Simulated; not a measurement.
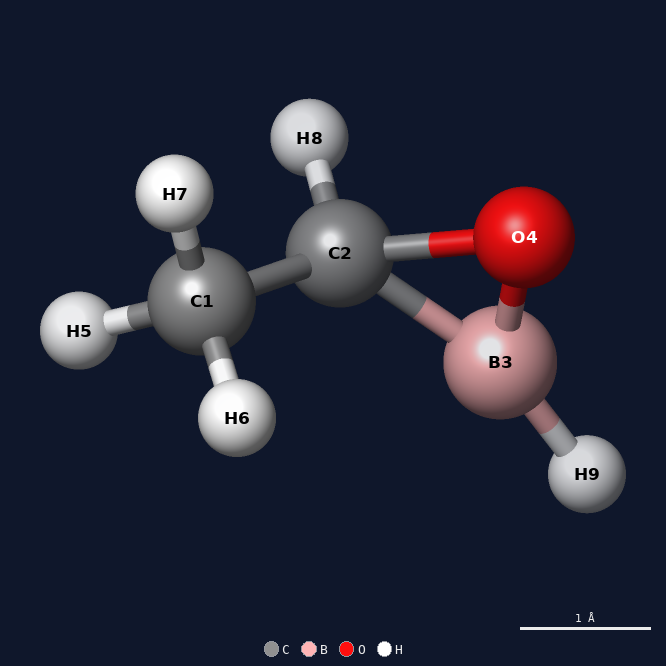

The atoms are numbered. The computed structure is the end point of a PBE-D4/def2-SVP optimisation. No frequency run is at hand to confirm it as a minimum.

Give the bond lengths.

```tsv
bond	length (Å)
C1–C2	1.506
C1–H5	1.110
C1–H6	1.108
C1–H7	1.111
C2–B3	1.530
C2–O4	1.536
C2–H8	1.107
B3–O4	1.339
B3–H9	1.205
```

The calculation behind this (9 atoms in its input) needed 17 s of wall time on 2 threads of Arm Neoverse V2. The host was shared, so the time is rough. The program was a development build.
